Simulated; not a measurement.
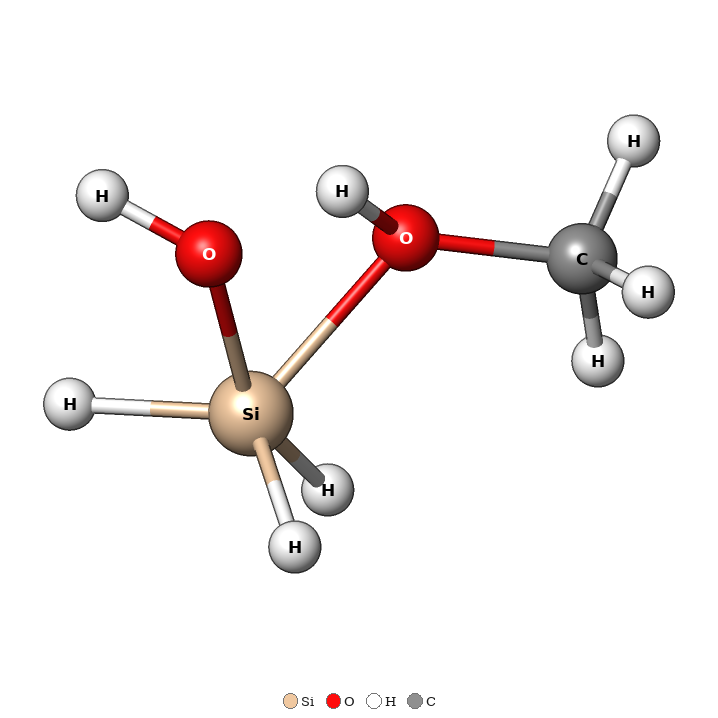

Sticks follow a distance rule. Harmonic vibrations computed with RKS PBE0-D4/def2-TZVP at a stationary point of the same level.

Question: How many imaginary frequencies does it have?

Answer: A first-order saddle point: one imaginary frequency, 821i cm⁻¹.

Question: List the wavenumbers.

Answer: 30 modes: 821i, 114, 140, 203, 253, 437, 504, 576, 651, 671, 794, 863, 978, 1073, 1114, 1142, 1172, 1189, 1344, 1466, 1494, 1499, 2037, 2149, 2165, 2217, 3050, 3132, 3145, 3907 cm⁻¹.

Run time: the PBE0-D4/def2-TZVP vibrational analysis behind this (12 atoms in its input) took 1.7 min (wall time) on 4 threads of Arm Neoverse V2. The host was shared with other jobs. The program was a development build.
